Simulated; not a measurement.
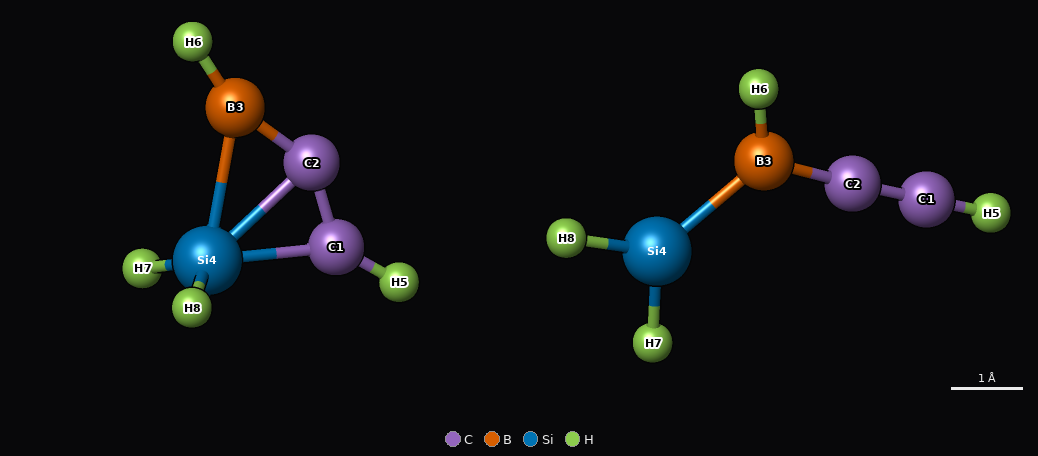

Two geometries of C2H4BSi (charge +1), drawn at one scale. One is the start of a relaxation, the other its converged end. The picture is a ball-and-stick view, seen at a tilt.

Theory: RKS PBE0-D4/def2-TZVP. Settings: force threshold 0.005 eV/Å; at most 200 steps.

Question: Which one is relaxed?

Answer: The left one is the relaxed one. The atom that moves furthest after the best rigid fit is H8 (2.28 Å). By element the largest moves are H 2.28 Å, C 1.28 Å, Si 1.06 Å, B 0.77 Å. Some distances before and after: C1–Si4 4.079 → 1.890 Å, C2–Si4 3.004 → 2.023 Å, B3–Si4 1.976 → 2.229 Å, C1–C2 1.214 → 1.299 Å. New bonds form, among them: C1–Si4 (4.08 → 1.89 Å). Bond angles that change, for instance: C2–B3–Si4 120.0° → 62.8°, C2–C1–H5 179.7° → 137.5°, C2–B3–H6 118.8° → 159.9°. After 28 accepted moves (30 points after the start) the energy has fallen by 1.115 eV. Largest force component: 1.3 eV/Å at the start, 0.0046 eV/Å at the end. The line search rejected the trial steps at points 3, 25 of the run, counted from 0. Cost: 65 s on 2 threads of Intel Xeon Platinum 8488C, on a shared host.
